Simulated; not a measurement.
## Geometry relaxation, with input and output: Ge

System: Ge (2 atoms in the cell).
Method: DFT, PBE, PAW with the program's default frozen-core files, scalar-relativistic, no spin polarisation.

The structure was built on a prototype by a generator; it need not be a known phase. Its volume is 0.93 times that of the source entry. It belongs to a series of runs on one base structure; here: diamond relaxed under pressure, PAW files. Figures and captions count atoms from 1; the log counts them from 0 in places.

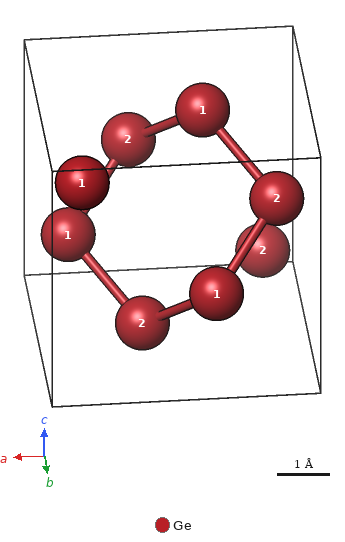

Fig. 1: The input geometry (ball-and-stick view of the cell 4 times as large as that of the calculation, set on its symmetry axes, seen at an oblique angle; atoms are numbered from 1 in the order of the input). Near neighbours in the crystal (not all of them lie inside the picture): Ge has 4 Ge at 2.26 Å.

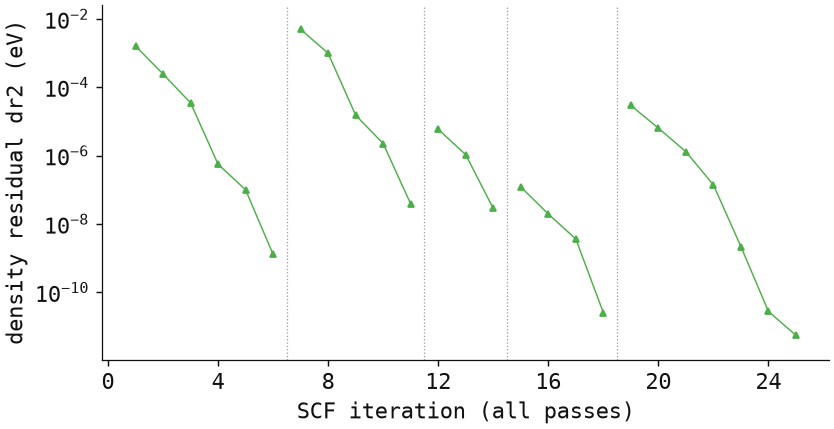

Fig. 2: Convergence of the self-consistent field: density residual dr2 against the SCF iteration. The dotted lines part the SCF passes of the relaxation: geometry steps, rejected trials and re-solves on a re-selected basis. The 5 passes take 3 to 7 iterations each, 25 in all.

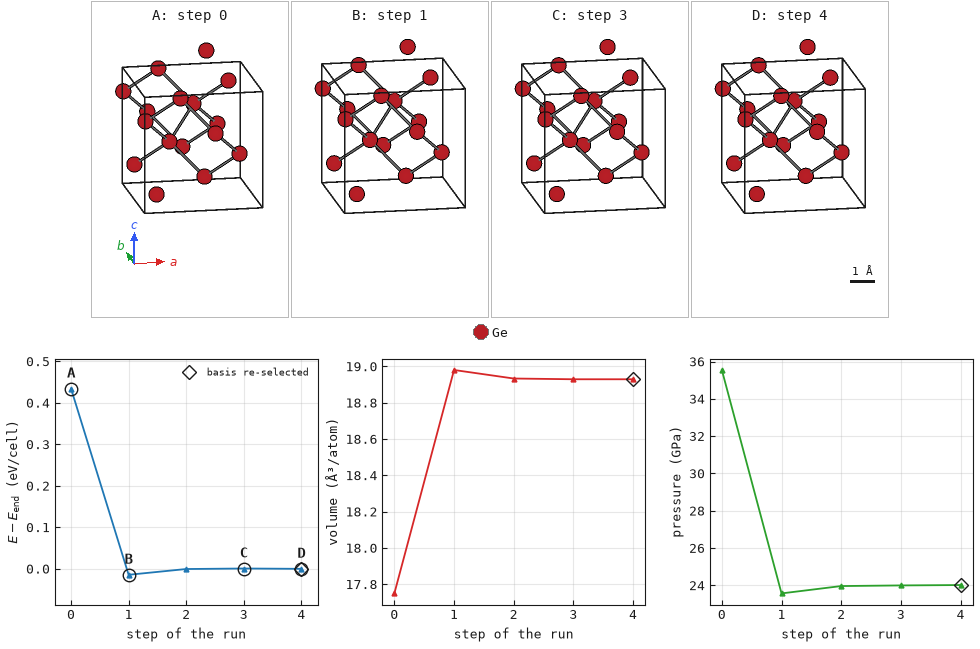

Fig. 3: Frames of the relaxation (ball-and-stick view of the cell 4 times as large as that of the calculation, set on its symmetry axes, repeated 1 × 2 × 1, seen slightly off an axis) above the curves, on which the letters mark them (the first geometry is step 0 here and step 1 in the log).

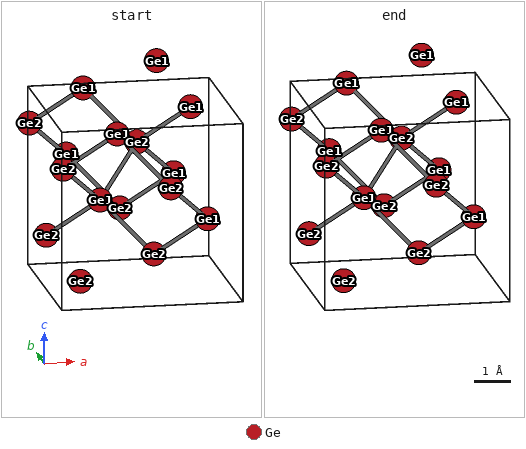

Fig. 4: Before (left) and after (right) the relaxation, at one scale (ball-and-stick view of the cell 4 times as large as that of the calculation, set on its symmetry axes, repeated 1 × 2 × 1, seen slightly off an axis). No atom moves by more than 0.005 Å relative to the cell. Cell: a = b = c 5.217 → 5.330 Å (+2.2 %). Volume +6.6 %. Distances before and after: Ge1–Ge2 2.259 → 2.308 Å. The space group stays Fd-3m (No. 227). The energy falls by 0.434 eV per cell of the calculation in 3 geometry steps. All forces vanish by symmetry, so only the cell relaxes. Pressure: 35.55 GPa at the start and 24.02 GPa at the end. A last SCF at the same geometry on a re-selected plane-wave basis shifts the energy by −0.8 meV per cell of the calculation. (Atoms are counted from 1 in the order of the input.)

These pictures come from the run below.

The input
```yaml
crystal:
  lattice:
    - [0.0, 2.6085406241, 2.6085406241]
    - [2.6085406241, 0.0, 2.6085406241]
    - [2.6085406241, 2.6085406241, 0.0]
  atoms:
    - { symbol: Ge, position: [-0.125, -0.125, -0.125] }
    - { symbol: Ge, position: [0.125, 0.125, 0.125] }
kpoints:
  mp_grid: { grid: [12, 12, 12] }
scf:
  occupations: { method: fermi_dirac, width: 0.05 }
hamiltonian:
  xc: pbe
  pseudopotentials: { kind: paw }
output:
  forces: true
  stress: true
  eigenvalues: true
relax:
  f_tol: 0.005
  max_steps: 40
  cell: { p_target: 24.0, stress_tol: 0.03 }
```

Run as:
```bash
dft run input.yaml --threads 1 --pin off --max-ram 3584MiB --backend cpu --events-out ev --progress --plain --runs-dir out
```

What the program printed
```
Engine: dft, aarch64-unknown-linux-gnu
Pseudopotentials: kind: paw
Pseudopotential: Ge, paw, valence charge 14, recommended cutoff 420 eV (normal), Ge.paw
Functional definition: PBE
  parameter kappa = 0.804
  parameter beta = 0.06672455060314922
  exchange = pbe_x(kappa = kappa, mu = beta*pi^2/3)
  correlation = pbe_c(beta = beta)
Crystal: 2 atoms, lattice volume = 35.500 Å³
Basis set: ecut = 420 eV, 725 PW (Γ), exchange–correlation on 50×50×50 points (8 copies of the dense FFT grid, shifted against one another)
Bands: 18, of which v1, the nominal top of the filled ones, is band 14 counted from 1 (13 counted from 0)
Symmetry: 48 space group operations
Space group: Fd-3m (ITA 227), of the structure as read, at distance tolerance 3.3e-5 Å
k-points: 72 of 1728
Non-local potential: Ge, projectors of the file, l = 0: 2, l = 1: 2, l = 2: 3, l = 3: 1
PAW form: soft (Blöchl's): semilocal exchange-correlation on the pseudo side does not see the compensation charge
PAW one-centre angular grid: Ge, 590 points (default); XC on 64 Gauss nodes
Initial density: superposition of atomic densities (neutral atoms: chi_scale 0, normalization atom), corrected by the library's trained network
Initial wavefunctions: pseudopotential atomic-orbital guess
Functional: x = pbe(κ = 0.804, μ = 0.2195149727645171), c = pbe(β = 0.06672455060314922)
SCF iter   1: F=—  HF=-8588.937380 eV  |F-HF|=—  |Δ(HF+E_count)|=         —  Δρ=1.59e-3  dr2=1.61e-3  ethr=1.77e-3  ⟨swp⟩=6.0  Hψ=6248  notcnv=0
preconditioner: auto → none  [insulator: Δε(μ)=0.140 eV  Ē_g=24.648 eV  σ=0.050 eV  W_gap=0.59  n_scr=14 (ndim 8)  ℏωp=33.0 eV  f_vac=0.019  D(μ)=0.04/eV (n_scr^D=0)  ε∞_Penn≈2.8]
SCF iter   2: F=—  HF=-8588.936184 eV  |F-HF|=—  |Δ(HF+E_count)|=   1.20e-3  Δρ=1.15e-3  dr2=2.44e-4  ethr=5.76e-6  ⟨swp⟩=2.0  Hψ=2844  notcnv=0
SCF iter   3: F=—  HF=-8588.936105 eV  |F-HF|=—  |Δ(HF+E_count)|=   7.95e-5  Δρ=3.03e-4  dr2=3.50e-5  ethr=8.70e-7  ⟨swp⟩=2.0  Hψ=2016  notcnv=0
SCF iter   4: F=—  HF=-8588.936115 eV  |F-HF|=—  |Δ(HF+E_count)|=   1.04e-5  Δρ=6.08e-5  dr2=5.60e-7  ethr=1.25e-7  ⟨swp⟩=2.0  Hψ=1584  notcnv=0
iter 5 did not close the SCF: its close was put off for the readings that it lacked (scf_convergence_deferred on its scf_iter line)
SCF iter   5: F=-8588.936115 eV  HF=-8588.936115 eV  |F-HF|=1.12e-7  |Δ(HF+E_count)|=   1.92e-7  Δρ=2.45e-5  dr2=9.96e-8  ethr=2.00e-9  ⟨swp⟩=2.0  Hψ=2310  notcnv=0
SCF iter   6: F=-8588.936115 eV  HF=-8588.936115 eV  |F-HF|=1.72e-9  |Δ(HF+E_count)|=   1.85e-8  Δρ=2.69e-6  dr2=1.28e-9  ethr=3.56e-10  ⟨swp⟩=2.0  Hψ=4325  notcnv=0
SCF 1 converged in 6 iterations: F = -8588.936115 eV  dr2 = 1.28e-9
  greatest PAW one-centre occupation: 0.998 electrons in one spin orbital (limit 2), on the Ge atom at site 1 (counted from 0), in its partial waves of l = 2
relax step   1: F+E_penalty+E_count = -8588.93611498 eV  Δ(F+E_penalty+E_count) = +0.000e0 eV  max|allowed force component| = 2.776e-17 eV/Å  Δτ_max = 0.0000 Å  P = +35.548 GPa  Ω = 35.500 Å³  (6 SCF iters, dr2 threshold 1.00e-7 eV, accepted)
Crystal: 2 atoms, lattice volume = 37.961 Å³
Initial density: handed on by an earlier stage of this run
Initial wavefunctions: those handed on with the density
iter 1 solved again at ethr=1.77e-5 eV; its pass at ethr=3.10e-3 eV (dr2=4.96e-3 eV) is discarded
SCF iter   1: F=—  HF=-8589.383991 eV  |F-HF|=—  |Δ(HF+E_count)|=         —  Δρ=3.29e-3  dr2=4.98e-3  ethr=1.77e-5  ⟨swp⟩=1.0  Hψ=7439  notcnv=0
preconditioner: auto → none  [insulator: Δε(μ)=0.264 eV  Ē_g=24.261 eV  σ=0.050 eV  W_gap=0.86  n_scr=14 (ndim 8)  ℏωp=31.9 eV  f_vac=0.045  D(μ)=0.01/eV (n_scr^D=0)  ε∞_Penn≈2.7]
SCF iter   2: F=—  HF=-8589.384504 eV  |F-HF|=—  |Δ(HF+E_count)|=   5.13e-4  Δρ=1.56e-3  dr2=9.85e-4  ethr=1.77e-5  ⟨swp⟩=1.0  Hψ=1296  notcnv=0
SCF iter   3: F=—  HF=-8589.384910 eV  |F-HF|=—  |Δ(HF+E_count)|=   4.06e-4  Δρ=3.20e-4  dr2=1.52e-5  ethr=3.52e-6  ⟨swp⟩=2.0  Hψ=1584  notcnv=0
SCF iter   4: F=—  HF=-8589.384890 eV  |F-HF|=—  |Δ(HF+E_count)|=   2.08e-5  Δρ=1.06e-4  dr2=2.25e-6  ethr=5.43e-8  ⟨swp⟩=2.0  Hψ=2304  notcnv=0
SCF iter   5: F=-8589.384893 eV  HF=-8589.384893 eV  |F-HF|=5.87e-8  |Δ(HF+E_count)|=   2.98e-6  Δρ=1.01e-5  dr2=3.85e-8  ethr=7.14e-10  ⟨swp⟩=3.6  Hψ=5801  notcnv=0
SCF 2 converged in 5 iterations: F = -8589.384893 eV  dr2 = 3.85e-8
relax step   2: F+E_penalty+E_count = -8589.38489259 eV  Δ(F+E_penalty+E_count) = -4.488e-1 eV  max|allowed force component| = 2.776e-17 eV/Å  Δτ_max = 0.0000 Å  P = +23.571 GPa  Ω = 37.961 Å³  energy of the carried Pulay correction = -6.940e-4 eV  (5 SCF iters, dr2 threshold 2.00e-7 eV, accepted)
Crystal: 2 atoms, lattice volume = 37.867 Å³
iter 1 solved again at ethr=2.16e-8 eV; its pass at ethr=3.10e-3 eV (dr2=6.06e-6 eV) is discarded
SCF iter   1: F=—  HF=-8589.370995 eV  |F-HF|=—  |Δ(HF+E_count)|=         —  Δρ=1.15e-4  dr2=5.88e-6  ethr=2.16e-8  ⟨swp⟩=2.0  Hψ=7133  notcnv=0
preconditioner: auto → none  [insulator: Δε(μ)=0.263 eV  Ē_g=24.279 eV  σ=0.050 eV  W_gap=0.86  n_scr=14 (ndim 8)  ℏωp=31.9 eV  f_vac=0.028  D(μ)=0.01/eV (n_scr^D=0)  ε∞_Penn≈2.7]
SCF iter   2: F=—  HF=-8589.370982 eV  |F-HF|=—  |Δ(HF+E_count)|=   1.29e-5  Δρ=5.30e-5  dr2=1.06e-6  ethr=2.10e-8  ⟨swp⟩=1.0  Hψ=1297  notcnv=0
SCF iter   3: F=-8589.370982 eV  HF=-8589.370982 eV  |F-HF|=5.89e-8  |Δ(HF+E_count)|=   2.75e-7  Δρ=1.27e-5  dr2=2.83e-8  ethr=7.14e-10  ⟨swp⟩=5.0  Hψ=5835  notcnv=0
SCF 3 converged in 3 iterations: F = -8589.370982 eV  dr2 = 2.83e-8
relax step   3: F+E_penalty+E_count = -8589.37098191 eV  Δ(F+E_penalty+E_count) = +1.391e-2 eV  max|allowed force component| = 6.476e-17 eV/Å  Δτ_max = 0.0000 Å  P = +23.966 GPa  Ω = 37.867 Å³  energy of the carried Pulay correction = -6.684e-4 eV  (3 SCF iters, dr2 threshold 2.00e-7 eV, accepted)
Crystal: 2 atoms, lattice volume = 37.859 Å³
iter 1 solved again at ethr=4.31e-10 eV; its pass at ethr=3.10e-3 eV (dr2=1.21e-7 eV) is discarded
SCF iter   1: F=—  HF=-8589.369771 eV  |F-HF|=—  |Δ(HF+E_count)|=         —  Δρ=1.87e-5  dr2=1.21e-7  ethr=4.31e-10  ⟨swp⟩=2.0  Hψ=7128  notcnv=0
preconditioner: auto → none  [insulator: Δε(μ)=0.262 eV  Ē_g=24.280 eV  σ=0.050 eV  W_gap=0.86  n_scr=14 (ndim 8)  ℏωp=31.9 eV  f_vac=0.028  D(μ)=0.01/eV (n_scr^D=0)  ε∞_Penn≈2.7]
SCF iter   2: F=—  HF=-8589.369758 eV  |F-HF|=—  |Δ(HF+E_count)|=   1.29e-5  Δρ=7.88e-6  dr2=1.95e-8  ethr=4.31e-10  ⟨swp⟩=2.0  Hψ=2304  notcnv=0
SCF iter   3: F=—  HF=-8589.369758 eV  |F-HF|=—  |Δ(HF+E_count)|=   1.16e-8  Δρ=3.58e-6  dr2=3.61e-9  ethr=6.97e-11  ⟨swp⟩=2.8  Hψ=2366  notcnv=0
SCF iter   4: F=-8589.369758 eV  HF=-8589.369758 eV  |F-HF|=3.27e-11  |Δ(HF+E_count)|=   3.65e-9  Δρ=3.67e-7  dr2=2.53e-11  ethr=1.06e-11  ⟨swp⟩=4.0  Hψ=3890  notcnv=0
SCF 4 converged in 4 iterations: F = -8589.369758 eV  dr2 = 2.53e-11
relax step   4: F+E_penalty+E_count = -8589.36975767 eV  Δ(F+E_penalty+E_count) = +1.224e-3 eV  max|allowed force component| = 1.388e-17 eV/Å  Δτ_max = 0.0000 Å  P = +24.000 GPa  Ω = 37.859 Å³  energy of the carried Pulay correction = -6.661e-4 eV  (4 SCF iters, dr2 threshold 2.97e-9 eV, accepted)
Basis set: ecut = 420 eV, 725 PW (Γ), exchange–correlation on 54×54×54 points (8 copies of the dense FFT grid, shifted against one another)
Initial wavefunctions: pseudopotential atomic-orbital guess (no wavefunctions were taken with the density)
iter 1 solved again at ethr=3.25e-7 eV; its pass at ethr=3.10e-3 eV (dr2=9.10e-5 eV) is discarded
SCF iter   1: F=—  HF=-8589.357775 eV  |F-HF|=—  |Δ(HF+E_count)|=         —  Δρ=1.63e-3  dr2=2.93e-5  ethr=3.25e-7  ⟨swp⟩=2.3  Hψ=9004  notcnv=0
preconditioner: auto → none  [insulator: Δε(μ)=0.272 eV  Ē_g=24.285 eV  σ=0.050 eV  W_gap=0.87  n_scr=14 (ndim 8)  ℏωp=31.9 eV  f_vac=0.028  D(μ)=0.01/eV (n_scr^D=0)  ε∞_Penn≈2.7]
SCF iter   2: F=—  HF=-8589.367456 eV  |F-HF|=—  |Δ(HF+E_count)|=   9.68e-3  Δρ=8.15e-4  dr2=6.37e-6  ethr=1.05e-7  ⟨swp⟩=2.0  Hψ=1617  notcnv=0
SCF iter   3: F=—  HF=-8589.370121 eV  |F-HF|=—  |Δ(HF+E_count)|=   2.67e-3  Δρ=3.06e-4  dr2=1.30e-6  ethr=2.27e-8  ⟨swp⟩=2.1  Hψ=1662  notcnv=0
SCF iter   4: F=—  HF=-8589.370525 eV  |F-HF|=—  |Δ(HF+E_count)|=   4.04e-4  Δρ=6.02e-5  dr2=1.39e-7  ethr=4.63e-9  ⟨swp⟩=2.0  Hψ=2277  notcnv=0
SCF iter   5: F=—  HF=-8589.370539 eV  |F-HF|=—  |Δ(HF+E_count)|=   1.37e-5  Δρ=5.90e-6  dr2=2.16e-9  ethr=4.98e-10  ⟨swp⟩=2.0  Hψ=2304  notcnv=0
SCF iter   6: F=—  HF=-8589.370539 eV  |F-HF|=—  |Δ(HF+E_count)|=   1.09e-7  Δρ=4.07e-7  dr2=2.74e-11  ethr=7.73e-12  ⟨swp⟩=2.0  Hψ=2294  notcnv=0
SCF iter   7: F=-8589.370539 eV  HF=-8589.370539 eV  |F-HF|=3.64e-12  |Δ(HF+E_count)|=  5.48e-10  Δρ=9.01e-8  dr2=5.45e-12  ethr=1.00e-12  ⟨swp⟩=5.0  Hψ=4901  notcnv=0
SCF 5 converged in 7 iterations: F = -8589.370539 eV  dr2 = 5.45e-12
relax step   5: F+E_penalty+E_count = -8589.37053869 eV  Δ(F+E_penalty+E_count) = -7.810e-4 eV  max|allowed force component| = 2.486e-17 eV/Å  Δτ_max = 0.0000 Å  P = +24.020 GPa  Ω = 37.859 Å³  stress off target by 2.04e-2 GPa  SCF on the basis re-selected at this cell (its energy is not comparable with the rows above)  (7 SCF iters)
basis re-selected at this cell: Δ(F+E_penalty+E_count) = -7.810e-4 eV, ΔP = +0.021 GPa vs the last step (what re-selecting the basis moved, of the pressure what is left beyond the Pulay correction that the steps carried, after the strain that the cell walked since its last selection, with what the two solves' SCF thresholds leave and, on support functions, any second-order correction that the steps lacked; it is no measure of the basis error at this ecutwfc). The dense FFT grid was sized anew with the basis: this SCF ran on 27×27×27 points, the steps before it on 25×25×25, so part of this shift can come from that change (see relax.cell in the input reference). This SCF's stress stands 2.04e-2 GPa from its target on what of the cell is left free (relax.cell.stress_tol is 3.00e-2 GPa) and its largest allowed force component is 2.49e-17 eV/Å (relax.f_tol is 5.00e-3 eV/Å): within both
SCF converged after 7 iterations
Free energy (F): -8589.370539 eV
Harris-Foulkes:  -8589.370539 eV  (|F-HF|=3.64e-12)
Internal energy: -8589.370380 eV  (E = F + TS)
E sigma→0 (E₀):  -8589.370459 eV
Entropy (-TS):   -0.000159 eV (-0.080 meV/atom)
Fermi energy:    11.309829 eV
--- Per-component energies (eV) ---
  E_band       = -236.379438
  E_kinetic    = 229.073648
  E_local      = -4677.873252  (includes V_loc(G=0)·N_el)
  E_nonlocal   = 839.824966
  E_hartree    = 2066.961066
  E_xc         = -154.109251
  E_vxc        = -133.215574  (∫ρ·V_xc dr)
  E_paw        = -4040.948363  (= ΣΔE_a)
  E_vpaw       = -628.111928  (= ΣTr[D̂ρ^β])
  E_aug_tail   = 0.000460  (compensation charges beyond the density's cutoff)
  E_ewald      = -2852.299654
  E_smearing   = -0.000159  (= −TS)
  E_closure    = -0.000000  (closes the sum)
  Σ components = -8589.370539   (vs F -8589.370539, Δ=0.00e0)
--- Forces (eV/Å), atoms counted from 1 ---
  atom   1  Ge     0.00000000     0.00000000    -0.00000000
  atom   2  Ge    -0.00000000    -0.00000000     0.00000000
  max |Σ_I F_I| component: 2.54e-17 eV/Å
--- Stress (GPa, compression-positive) ---
       24.020436      -0.000000      -0.000000
       -0.000000      24.020436      -0.000000
       -0.000000      -0.000000      24.020436
  P = ⅓ Tr σ = 24.0204 GPa (240.204 kbar)
--- Band table (eV; the first three rows and the last of 72) ---
  k-point 0: bands = ["-13.9738", "-13.9738", "-13.9738", "-13.9221", "-13.9221", "-13.5917", "-13.5917", "-13.5917", "-13.5551", "-13.5551", "-3.0932", "11.1968", "11.1968", "11.1968", "12.9605", "13.7850", "13.7850", "13.7850"]
  k-point 1: bands = ["-13.9811", "-13.9811", "-13.9721", "-13.9122", "-13.9122", "-13.5992", "-13.5992", "-13.5939", "-13.5490", "-13.5490", "-2.9928", "9.8787", "10.9792", "10.9792", "13.2155", "14.0665", "14.0665", "14.5986"]
  k-point 2: bands = ["-13.9933", "-13.9933", "-13.9675", "-13.8931", "-13.8931", "-13.6127", "-13.6127", "-13.5999", "-13.5386", "-13.5386", "-2.6944", "7.9593", "10.5362", "10.5362", "12.8833", "14.6262", "14.6262", "16.2908"]
  k-point 71: bands = ["-14.0480", "-14.0480", "-13.8309", "-13.8309", "-13.7494", "-13.7494", "-13.6962", "-13.6962", "-13.4789", "-13.4789", "1.6956", "1.6956", "6.3420", "6.3420", "15.9940", "15.9940", "16.2232", "16.2232"]
--- Relaxed structure (4 steps of the walk, 4 accepted, 1 SCFs on fresh bases) ---
  F+E_penalty+E_count = -8589.37053869 eV   max|allowed force component| = 2.486e-17 eV/Å   (the final SCF, on the basis selected at the relaxed cell)
  cell:  # Å, volume = 37.8591 Å³
    - [-1.98719509282928e-33, 2.6650994526446405, 2.6650994526446405]
    - [2.6650994526446405, -1.1209818472370295e-33, 2.6650994526446405]
    - [2.6650994526446405, 2.6650994526446405, -9.681206862501621e-34]
  atoms:
    - { symbol: Ge, position: [-0.125, -0.125, -0.125] }
    - { symbol: Ge, position: [0.125, 0.125, 0.125] }
```

Trajectory as extended XYZ (Å, eV, eV/Å), 5 frames, from step=1 to step=5
```
2
Lattice="0.0000 2.6085 2.6085 2.6085 0.0000 2.6085 2.6085 2.6085 0.0000" Properties=species:S:1:pos:R:3:forces:R:3 step=1 energy=-8588.93612 pressure_GPa=35.55
Ge   -0.6521   -0.6521   -0.6521    0.0000   0.0000   0.0000
Ge    0.6521    0.6521    0.6521    0.0000   0.0000   0.0000
2
Lattice="0.0000 2.6675 2.6675 2.6675 0.0000 2.6675 2.6675 2.6675 0.0000" Properties=species:S:1:pos:R:3:forces:R:3 step=2 energy=-8589.38489 pressure_GPa=23.57
Ge   -0.6669   -0.6669   -0.6669    0.0000   0.0000   0.0000
Ge    0.6669    0.6669    0.6669    0.0000   0.0000   0.0000
2
Lattice="0.0000 2.6653 2.6653 2.6653 0.0000 2.6653 2.6653 2.6653 0.0000" Properties=species:S:1:pos:R:3:forces:R:3 step=3 energy=-8589.37098 pressure_GPa=23.97
Ge   -0.6663   -0.6663   -0.6663    0.0000   0.0000   0.0000
Ge    0.6663    0.6663    0.6663    0.0000   0.0000   0.0000
2
Lattice="0.0000 2.6651 2.6651 2.6651 0.0000 2.6651 2.6651 2.6651 0.0000" Properties=species:S:1:pos:R:3:forces:R:3 step=4 energy=-8589.36976 pressure_GPa=24.00
Ge   -0.6663   -0.6663   -0.6663    0.0000   0.0000   0.0000
Ge    0.6663    0.6663    0.6663    0.0000   0.0000   0.0000
2
Lattice="0.0000 2.6651 2.6651 2.6651 0.0000 2.6651 2.6651 2.6651 0.0000" Properties=species:S:1:pos:R:3:forces:R:3 step=5 energy=-8589.37054 pressure_GPa=24.02
Ge   -0.6663   -0.6663   -0.6663    0.0000   0.0000   0.0000
Ge    0.6663    0.6663    0.6663    0.0000   0.0000   0.0000
```

Summary

```csv
quantity,value
outcome,converged
space group (tolerance 0.01 Å),Fd-3m (227)
electrons treated,28
free energy,−8589.3705 eV
Fermi energy,11.310 eV
pressure,24.02 GPa
final volume,37.86 Å³
largest force (length of the vector) at the end,under 0.001 eV/Å
final cell,"a = 3.769 Å, b = 3.769 Å, c = 3.769 Å, α = 60.00°, β = 60.00°, γ = 60.00°"
hardware,"1 thread of Arm Neoverse V2, 24 GiB of memory available, shared host"
wall time,12 s
peak memory,0.32 GiB
```

Notes

The cell was relaxed to the target pressure of the input; what is minimised is then the enthalpy E + pV.
